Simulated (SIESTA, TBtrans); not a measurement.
# Transport through 13 atomic layers of ZnSe(001), Se-terminated, between Pd(100) leads (relaxed at zero bias, lead layers held)

A study of how the conductance of 13 atomic layers of ZnSe(001), Se-terminated, between Pd(100) leads (relaxed at zero bias, lead layers held) changes with the level of theory. The current runs along the third cell vector; the first and last atoms are layers of the leads.

Program: SIESTA 5.4.2 and TBtrans 5.4.2. Level of theory: PBE, numerical atomic orbitals (DZP), PseudoDojo norm-conserving files converted to PSML; other levels are named step by step, in the first sound run; inputs show where later runs differ. Results are calculated unless marked as measured.

In doubt: a PseudoDojo file used here is known to give poor structures and forces, which bears on pressures, cells, forces and phonons.

## 1. The structure

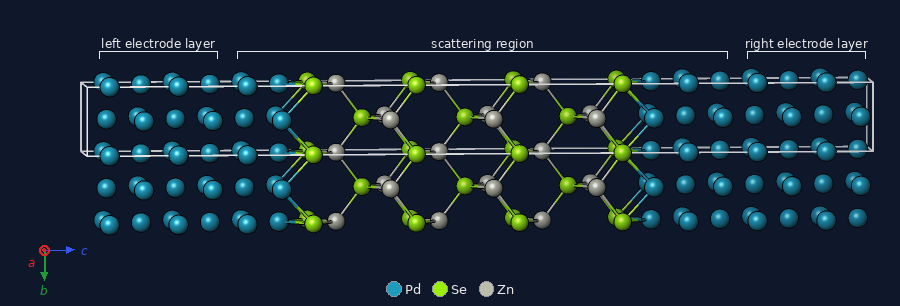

Start, viewed from the side, with the c axis across the page; palladium blue, selenium green, zinc light grey. 1×2×1 cells are drawn. Some periodic images of atoms are drawn too.

The cell holds 39 atoms: 26 Pd, 7 Se and 6 Zn. Cell: a = 3.940 Å, b = 3.940 Å, c = 44.918 Å, α = 90.0°, β = 90.0°, γ = 90.0°. Regions: left electrode layer, 8 atoms (8 Pd); scattering region, 23 atoms (10 Pd, 7 Se and 6 Zn); right electrode layer, 8 atoms (8 Pd). The structure's axis is c.

## 2. Relaxation with the leads held

Contact distances set the coupling to the leads, so they are relaxed before any transport step; the lead layers are held so that they stay copies of the electrode cell.

Contents of RELAX.fdf:

```
SystemLabel RELAX
NumberOfAtoms 39
NumberOfSpecies 3
%block ChemicalSpeciesLabel
  1 46 Pd
  2 34 Se
  3 30 Zn
%endblock ChemicalSpeciesLabel
LatticeConstant 1.0 Ang
%block LatticeVectors
  3.940000 0.000000 0.000000
  0.000000 3.940000 0.000000
  0.000000 0.000000 44.918038
%endblock LatticeVectors
AtomicCoordinatesFormat Ang
%block AtomicCoordinatesAndAtomicSpecies
  0.000000 0.000000 0.985000 1
  1.970000 1.970000 0.985000 1
  1.970000 0.000000 2.955000 1
  0.000000 1.970000 2.955000 1
  0.000000 0.000000 4.925000 1
  1.970000 1.970000 4.925000 1
  1.970000 0.000000 6.895000 1
  0.000000 1.970000 6.895000 1
  0.000000 0.000000 8.865000 1
  1.970000 1.970000 8.865000 1
  1.970000 0.000000 10.835000 1
  0.000000 1.970000 10.835000 1
  0.000000 0.000000 12.637221 2
  1.970000 0.000000 14.110021 3
  1.970000 1.970000 15.582820 2
  0.000000 1.970000 17.055620 3
  0.000000 0.000000 18.528420 2
  1.970000 0.000000 20.001219 3
  1.970000 1.970000 21.474019 2
  0.000000 1.970000 22.946819 3
  0.000000 0.000000 24.419618 2
  1.970000 0.000000 25.892418 3
  1.970000 1.970000 27.365218 2
  0.000000 1.970000 28.838017 3
  0.000000 0.000000 30.310817 2
  1.970000 0.000000 32.113038 1
  0.000000 1.970000 32.113038 1
  0.000000 0.000000 34.083038 1
  1.970000 1.970000 34.083038 1
  1.970000 0.000000 36.053038 1
  0.000000 1.970000 36.053038 1
  0.000000 0.000000 38.023038 1
  1.970000 1.970000 38.023038 1
  1.970000 0.000000 39.993038 1
  0.000000 1.970000 39.993038 1
  0.000000 0.000000 41.963038 1
  1.970000 1.970000 41.963038 1
  1.970000 0.000000 43.933038 1
  0.000000 1.970000 43.933038 1
%endblock AtomicCoordinatesAndAtomicSpecies
XC.Functional GGA
XC.Authors PBE
PAO.BasisSize DZP
PAO.EnergyShift 0.01 Ry
PAO.SplitNorm 0.15
Mesh.Cutoff 200 Ry
ElectronicTemperature 1200 K
Spin non-polarized
MaxSCFIterations 100
SCF.MustConverge false
SCF.DM.Tolerance 0.001
SCF.H.Tolerance 0.01 eV
SCF.Mixer.Method Pulay
SCF.Mixer.Weight 0.1
SCF.Mixer.History 8
WriteMullikenPop 1
%block kgrid.MonkhorstPack
  4 0 0 0.0
  0 4 0 0.0
  0 0 1 0.0
%endblock kgrid.MonkhorstPack
Diag.ParallelOverK true
MD.TypeOfRun Broyden
MD.Steps 14
MD.MaxForceTol 0.1 eV/Ang
MD.MaxDispl 0.15 Ang
Geometry.Must.Converge false
WriteForces true
WriteMDXmol true
%block Geometry.Constraints
  atom [1 -- 8]
  atom [32 -- 39]
%endblock Geometry.Constraints
```

The run is started by

```bash
$ OMP_NUM_THREADS=1 mpirun -n 4 siesta RELAX.fdf > relax.out
```

What it wrote:

```text
[set-up: chosen lines alone; mixer, timer, moment and ruler lines and repeats of a warning are left out throughout]
                           *  WELCOME TO SIESTA  *
reinit: Reading from file RELAX.fdf
reinit: System Label: RELAX
Semicore shell(s) with  8 electrons included in the valence for Pd
Semicore shell(s) with 10 electrons included in the valence for Se
Semicore shell(s) with  8 electrons included in the valence for Zn
%block PAO.Basis                 # Define Basis set
# WARNING: This information might be incomplete!
Pd                    5                    # Species label, number of l-shells
 n=4   0   1                         # n, l, Nzeta
   2.568
   1.000
 n=5   0   2                         # n, l, Nzeta
   7.504      5.540
   1.000      1.000
 n=4   1   1                         # n, l, Nzeta
   2.914
   1.000
 n=5   1   1                         # n, l, Nzeta
   7.504
   1.000
 n=4   2   2                         # n, l, Nzeta
   4.908      3.224
   1.000      1.000
Se                    4                    # Species label, number of l-shells
 n=4   0   2                         # n, l, Nzeta
   4.566      3.195
   1.000      1.000
 n=4   1   2                         # n, l, Nzeta
   5.831      4.139
   1.000      1.000
 n=3   2   1                         # n, l, Nzeta
   2.360
   1.000
 n=4   2   1                         # n, l, Nzeta
   5.831
   1.000
Zn                    5                    # Species label, number of l-shells
 n=3   0   1                         # n, l, Nzeta
   2.063
   1.000
 n=4   0   2                         # n, l, Nzeta
   5.524      3.917
   1.000      1.000
 n=3   1   1                         # n, l, Nzeta
   2.281
   1.000
 n=4   1   1                         # n, l, Nzeta
   5.524
   1.000
 n=3   2   2                         # n, l, Nzeta
   3.525      2.132
   1.000      1.000
%endblock PAO.Basis
siesta: System type = bulk
initatomlists: Number of atoms, orbitals, and projectors:     39   734   702
redata: Spin configuration                          = none
redata: Mesh Cutoff                                 =   200.0000 Ry
redata: Max. number of SCF Iter                     =      100
Total number of electrons:   700.000000
siesta: k-grid: Number of k-points = 11
  [ 1 -- 8 ]
  [ 32 -- 39 ]
                        Begin Broyden opt. move =      0
Attempting to read DM from file... Failed...
InitMesh: MESH = 36 x 36 x 384 = 497664
InitMesh: Mesh cutoff (required, used) =   200.000   201.987 Ry
[...]
iscf     Eharris(eV)        E_KS(eV)     FreeEng(eV)     dDmax    Ef(eV) dHmax(eV)
   scf:    1   -61805.579110  -122683.882406  -122685.934174  1.335963 -1.167683**********
   scf:    2  6756815.376680  1994221.476290  1994221.215387483.729354 26.276259**********
   scf:    3  -442197.274576     9591.044471     9590.367789477.647753  4.289859**********
   scf:    4    49309.700361   -34146.218245   -34147.413055 53.349689  0.201732**********
   scf:    5  -173765.049479  -116946.090404  -116947.466463  1.079287 -1.170981**********
   scf:    6  -132189.483608  -150070.053786  -150071.100631  4.399439 -3.416205382.406280
   scf:    7  -144976.570697  -149709.258868  -149710.273015  0.544402 -3.540314404.996713
   scf:    8  -144665.916235  -148441.944857  -148443.027766  0.628791 -4.197134508.789454
   scf:    9  -151032.156425  -149825.832504  -149827.112134  0.235057 -4.221076432.255414
   scf:   10  -152468.952916  -151335.862273  -151337.230075  0.374997 -4.281889328.510129
   scf:   11  -153456.230387  -152761.466714  -152763.040946  0.313403 -4.304433131.173461
   scf:   12  -153052.495637  -152956.379473  -152958.016846  0.077007 -4.262326 72.122060
[... 106 or more further cycles, with the geometry moves between them ...]
   scf:    8  -153037.513912  -153037.437315  -153039.082171  0.004335 -4.020943  2.290117
   scf:    9  -153037.554993  -153037.504570  -153039.148512  0.002751 -4.027847  1.974695
   scf:   10  -153037.550175  -153037.528610  -153039.172157  0.001351 -4.031771  1.690952
   scf:   11  -153037.564123  -153037.586341  -153039.228823  0.005069 -4.047950  0.503284
   scf:   12  -153037.592560  -153037.593351  -153039.236062  0.001088 -4.047502  0.069508
   scf:   13  -153037.592374  -153037.593080  -153039.236096  0.000678 -4.048182  0.080133
   scf:   14  -153037.592990  -153037.593083  -153039.236120  0.000234 -4.048297  0.064998
   scf:   15  -153037.593106  -153037.593125  -153039.236195  0.000148 -4.048423  0.045930
   scf:   16  -153037.593129  -153037.593136  -153039.236209  0.000094 -4.048420  0.041075
   scf:   17  -153037.591660  -153037.592672  -153039.235730  0.000198 -4.048375  0.155058
   scf:   18  -153037.593085  -153037.593139  -153039.236236  0.000223 -4.048572  0.013885
   scf:   19  -153037.593132  -153037.593139  -153039.236242  0.000048 -4.048613  0.005650
SCF Convergence by DM+H criterion
max |DM_out - DM_in|         :     0.0000475767
max |H_out - H_in|      (eV) :     0.0056501882
SCF cycle converged after 19 iterations
[...]
siesta: E_KS(eV) =          -153037.5931
[...]
Max    0.075585    constrained
[...]
outcoor: Relaxed atomic coordinates (Ang):
[...]
siesta: Final energy (eV):
siesta:  Band Struct. =  -24206.302846
siesta:       Kinetic =   62249.692272
siesta:       Hartree =  140168.522330
siesta:         Edftu =       0.000000
siesta:       Eso     =       0.000000
siesta:    Ext. field =       0.000000
siesta:         Exch. =  -21975.696714
siesta:         Corr. =   -1277.750314
siesta:     Bulk bias =       0.000000
siesta:   Exch.-corr. =  -23253.447029
siesta:  Ion-electron = -347032.628940
siesta:       Ion-ion =   14830.268229
siesta:       Ekinion =       0.000000
siesta: D3 dispersion =       0.000000
siesta:         Total = -153037.593139
siesta:         Fermi =      -4.048613
[...]
WARNING: BASIS_ENTHALPY and BASIS_HARRIS_ENTHALPY files are deprecated. They will be removed in future releases.
[...]
Job completed
Job completed
```

Elapsed: 14 min, on 4 MPI ranks of Arm Neoverse V1, shared host; peak memory 1.4 GiB.

Step by step:

```tsv
step	energy less that of the first step (eV)
1	0.0000
2	-0.0364
3	-0.1355
4	-0.1337
```

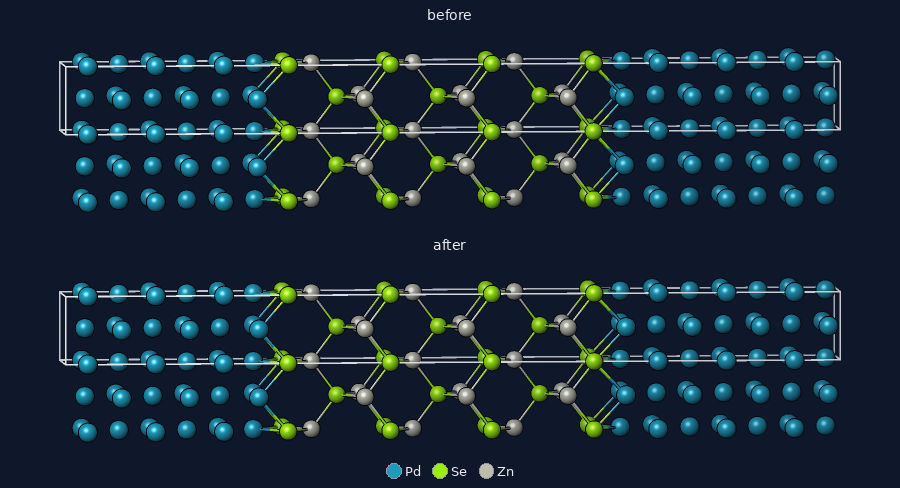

Before and after, at one scale.

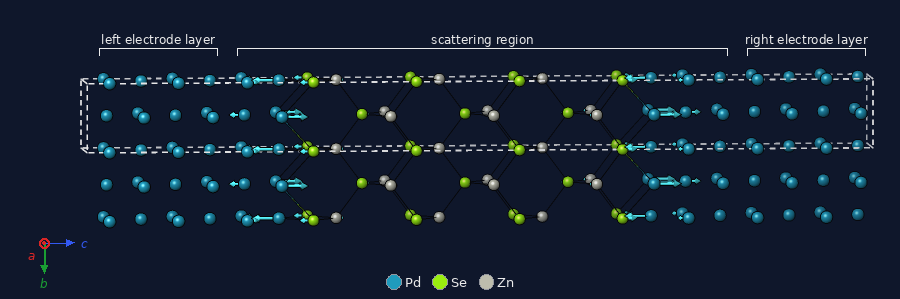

Displacements in the relaxation, exaggerated; the longest in the cell stands for 0.08 Å. 1×2×1 cells are drawn. Some periodic images of atoms are drawn too.

The atoms that moved most (Å):

```tsv
atom	dx	dy	dz	length
Pd11	0.000	0.000	-0.083	0.083
Pd27	0.000	0.000	0.083	0.083
Pd12	0.000	0.000	0.080	0.080
Pd26	0.000	0.000	-0.080	0.080
Pd10	0.000	0.000	-0.040	0.040
Pd29	0.000	0.000	0.040	0.040
Se13	0.000	0.000	-0.036	0.036
Se25	0.000	0.000	0.035	0.035
```

Final coordinates:

```xyz
39
Lattice="3.9400 0.0000 0.0000 0.0000 3.9400 0.0000 0.0000 0.0000 44.9180" Properties=species:S:1:pos:R:3 pbc="T T T"
Pd    0.0000    0.0000    0.9850
Pd    1.9700    1.9700    0.9850
Pd    1.9700    0.0000    2.9550
Pd    0.0000    1.9700    2.9550
Pd    0.0000    0.0000    4.9250
Pd    1.9700    1.9700    4.9250
Pd    1.9700    0.0000    6.8950
Pd    0.0000    1.9700    6.8950
Pd    0.0000    0.0000    8.8865
Pd    1.9700    1.9700    8.8249
Pd    1.9700    0.0000   10.7523
Pd    0.0000    1.9700   10.9154
Se    0.0000    0.0000   12.6013
Zn    1.9700    0.0000   14.1202
Se    1.9700    1.9700   15.5922
Zn    0.0000    1.9700   17.0624
Se    0.0000    0.0000   18.5310
Zn    1.9700    0.0000   20.0027
Se    1.9700    1.9700   21.4745
Zn    0.0000    1.9700   22.9468
Se    0.0000    0.0000   24.4168
Zn    1.9700    0.0000   25.8863
Se    1.9700    1.9700   27.3561
Zn    0.0000    1.9700   28.8273
Se    0.0000    0.0000   30.3458
Pd    1.9700    0.0000   32.0329
Pd    0.0000    1.9700   32.1957
Pd    0.0000    0.0000   34.0606
Pd    1.9700    1.9700   34.1230
Pd    1.9700    0.0000   36.0570
Pd    0.0000    1.9700   36.0504
Pd    0.0000    0.0000   38.0230
Pd    1.9700    1.9700   38.0230
Pd    1.9700    0.0000   39.9930
Pd    0.0000    1.9700   39.9930
Pd    0.0000    0.0000   41.9630
Pd    1.9700    1.9700   41.9630
Pd    1.9700    0.0000   43.9330
Pd    0.0000    1.9700   43.9330
```

This step gave:

```yaml
free_energy: -153039.2362 eV
fermi_energy: -4.049 eV
orbitals: 734
largest_force_component_on_a_free_atom: 0.07558 eV/Å
geometry_steps: 5
```

The path lists 4 of the run's 5 geometries; the energy of the last one is missing from the table. From the first geometry to the last the energy changes by -0.144 eV.

## 3. Bulk run of the lead

This step: PBE, numerical atomic orbitals (DZP), PseudoDojo norm-conserving files converted to PSML; periodic bulk run (SIESTA 5.4.2).

System of this step: principal layer of the lead. The cell holds 8 atoms: 8 Pd. Cell: a = 3.940 Å, b = 3.940 Å, c = 7.880 Å, α = 90.0°, β = 90.0°, γ = 90.0°. The structure's axis is c.

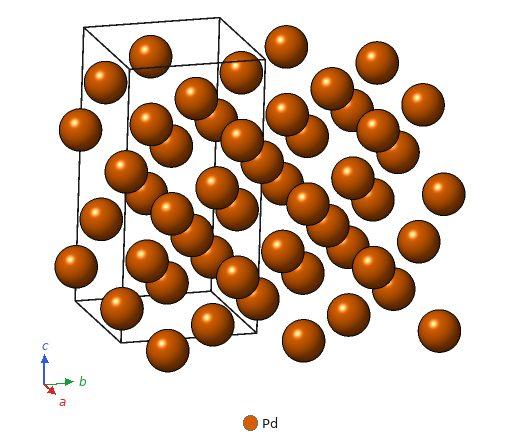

The cell of this step (palladium orange). 2×2×1 cells are drawn. Some periodic images of atoms are drawn too.

The half-infinite leads enter through self-energies, which come from the Hamiltonian of one bulk principal layer. This run also gives the lead's Fermi level, to which the junction is matched.

Contents of ELEC.fdf:

```
SystemLabel ELEC
NumberOfAtoms 8
NumberOfSpecies 3
%block ChemicalSpeciesLabel
  1 46 Pd
  2 34 Se
  3 30 Zn
%endblock ChemicalSpeciesLabel
LatticeConstant 1.0 Ang
%block LatticeVectors
  3.940000 0.000000 0.000000
  0.000000 3.940000 0.000000
  0.000000 0.000000 7.880000
%endblock LatticeVectors
AtomicCoordinatesFormat Ang
%block AtomicCoordinatesAndAtomicSpecies
  0.000000 0.000000 0.985000 1
  1.970000 1.970000 0.985000 1
  1.970000 0.000000 2.955000 1
  0.000000 1.970000 2.955000 1
  0.000000 0.000000 4.925000 1
  1.970000 1.970000 4.925000 1
  1.970000 0.000000 6.895000 1
  0.000000 1.970000 6.895000 1
%endblock AtomicCoordinatesAndAtomicSpecies
XC.Functional GGA
XC.Authors PBE
PAO.BasisSize DZP
PAO.EnergyShift 0.01 Ry
PAO.SplitNorm 0.15
Mesh.Cutoff 300 Ry
ElectronicTemperature 300 K
Spin non-polarized
MaxSCFIterations 200
SCF.MustConverge true
SCF.DM.Tolerance 0.0001
SCF.H.Tolerance 0.001 eV
SCF.Mixer.Method Pulay
SCF.Mixer.Weight 0.05
SCF.Mixer.History 10
WriteMullikenPop 1
%block kgrid.MonkhorstPack
  8 0 0 0.0
  0 8 0 0.0
  0 0 12 0.0
%endblock kgrid.MonkhorstPack
Diag.ParallelOverK true
TS.HS.Save true
TS.DE.Save true
```

The run is started by

```bash
$ OMP_NUM_THREADS=1 mpirun -n 4 siesta ELEC.fdf > periodic.lead.out
```

What it wrote:

```text
[set-up: chosen lines alone; mixer, timer, moment and ruler lines and repeats of a warning are left out throughout]
                           *  WELCOME TO SIESTA  *
reinit: Reading from file ELEC.fdf
reinit: System Label: ELEC
Semicore shell(s) with  8 electrons included in the valence for Pd
Semicore shell(s) with 10 electrons included in the valence for Se
Semicore shell(s) with  8 electrons included in the valence for Zn
%block PAO.Basis                 # Define Basis set
# WARNING: This information might be incomplete!
Pd                    5                    # Species label, number of l-shells
 n=4   0   1                         # n, l, Nzeta
   2.568
   1.000
 n=5   0   2                         # n, l, Nzeta
   7.504      5.540
   1.000      1.000
 n=4   1   1                         # n, l, Nzeta
   2.914
   1.000
 n=5   1   1                         # n, l, Nzeta
   7.504
   1.000
 n=4   2   2                         # n, l, Nzeta
   4.908      3.224
   1.000      1.000
Se                    4                    # Species label, number of l-shells
 n=4   0   2                         # n, l, Nzeta
   4.566      3.195
   1.000      1.000
 n=4   1   2                         # n, l, Nzeta
   5.831      4.139
   1.000      1.000
 n=3   2   1                         # n, l, Nzeta
   2.360
   1.000
 n=4   2   1                         # n, l, Nzeta
   5.831
   1.000
Zn                    5                    # Species label, number of l-shells
 n=3   0   1                         # n, l, Nzeta
   2.063
   1.000
 n=4   0   2                         # n, l, Nzeta
   5.524      3.917
   1.000      1.000
 n=3   1   1                         # n, l, Nzeta
   2.281
   1.000
 n=4   1   1                         # n, l, Nzeta
   5.524
   1.000
 n=3   2   2                         # n, l, Nzeta
   3.525      2.132
   1.000      1.000
%endblock PAO.Basis
siesta: System type = bulk
initatomlists: Number of atoms, orbitals, and projectors:      8   152   144
redata: Spin configuration                          = none
redata: Mesh Cutoff                                 =   300.0000 Ry
redata: Max. number of SCF Iter                     =      200
Total number of electrons:   144.000000
siesta: k-grid: Number of k-points = 424
Attempting to read DM from file... Failed...
InitMesh: MESH = 48 x 48 x 90 = 207360
InitMesh: Mesh cutoff (required, used) =   300.000   360.524 Ry
[...]
iscf     Eharris(eV)        E_KS(eV)     FreeEng(eV)     dDmax    Ef(eV) dHmax(eV)
   scf:    1   -29450.066745   -29485.292289   -29485.331885  0.466571 -4.824968  2.659064
   scf:    2   -29486.029108   -29485.668582   -29485.708199  0.018758 -4.911695  2.321378
   scf:    3   -29487.309479   -29486.851105   -29486.894308  0.125806 -5.512921  0.027051
   scf:    4   -29486.844147   -29486.848242   -29486.892102  0.005801 -5.543916  0.088212
   scf:    5   -29486.850481   -29486.850116   -29486.894755  0.006351 -5.534620  0.002425
   scf:    6   -29486.848281   -29486.849373   -29486.894194  0.002843 -5.549142  0.050518
   scf:    7   -29486.850560   -29486.850156   -29486.894755  0.002949 -5.534422  0.003205
   scf:    8   -29486.850127   -29486.850142   -29486.894756  0.000171 -5.535401  0.000379
mix: Pulay -- inversion failed, > SVD [rank/size] 4 / 7
   scf:    9   -29486.850152   -29486.850147   -29486.894757  0.000037 -5.535517  0.000171
SCF Convergence by DM+H criterion
max |DM_out - DM_in|         :     0.0000367666
max |H_out - H_in|      (eV) :     0.0001705788
SCF cycle converged after 9 iterations
[...]
siesta: E_KS(eV) =           -29486.8501
[...]
Max    0.006461    constrained
[...]
siesta: Final energy (eV):
siesta:  Band Struct. =   -4726.571936
siesta:       Kinetic =    9874.526635
siesta:       Hartree =    5747.681278
siesta:         Edftu =       0.000000
siesta:       Eso     =       0.000000
siesta:    Ext. field =       0.000000
siesta:         Exch. =   -4340.853594
siesta:         Corr. =    -261.008606
siesta:     Bulk bias =       0.000000
siesta:   Exch.-corr. =   -4601.862201
siesta:  Ion-electron =  -22291.705460
siesta:       Ion-ion =  -18215.490399
siesta:       Ekinion =       0.000000
siesta: D3 dispersion =       0.000000
siesta:         Total =  -29486.850147
siesta:         Fermi =      -5.535517
[...]
WARNING: BASIS_ENTHALPY and BASIS_HARRIS_ENTHALPY files are deprecated. They will be removed in future releases.
[...]
Mulliken Atomic Populations:
Atom #   charge [q] valence [e]  Species
     1     0.000000   18.000000  Pd
     2     0.000000   18.000000  Pd
     3     0.000000   18.000000  Pd
     4     0.000000   18.000000  Pd
     5    -0.000000   18.000000  Pd
     6    -0.000000   18.000000  Pd
     7    -0.000000   18.000000  Pd
     8    -0.000000   18.000000  Pd
--------------------
 Total    -0.000000
[...]
Job completed
Job completed
```

Elapsed: 32 s, on 4 MPI ranks; peak memory 0.89 GiB.

Numbers from this step:

```
free energy                                    : -29486.8948 eV
Fermi energy                                   : -5.536 eV
orbitals                                       : 152
largest coupling past the next principal layer : 0 eV
```

SIESTA lists orbital radii in bohr. The longest on the lead's atoms, 7.50 bohr, is 3.97 Å, so two such orbitals overlap up to 7.94 Å; the nearest atoms of layers two apart are 10.05 Å apart. The projectors of the pseudopotentials let the Hamiltonian reach a little farther than the overlap.

A principal layer may touch only the next one. The stored Hamiltonian has no element past the next layer.

(Part 1 of 3 ends here.)

[Logs are printed without paths, hosts, clocks, repeated set-up lines and the standing remarks that a program may print on its own settings, such as how far it seeks lower states.]

[Hosts, paths, dates, database ids (printed as entryN), source tags and the programs' standing remarks are cut or masked in the printed files.]

[The hand estimate by Mott's formula is printed only where it lies within 25 % of the full integral.]
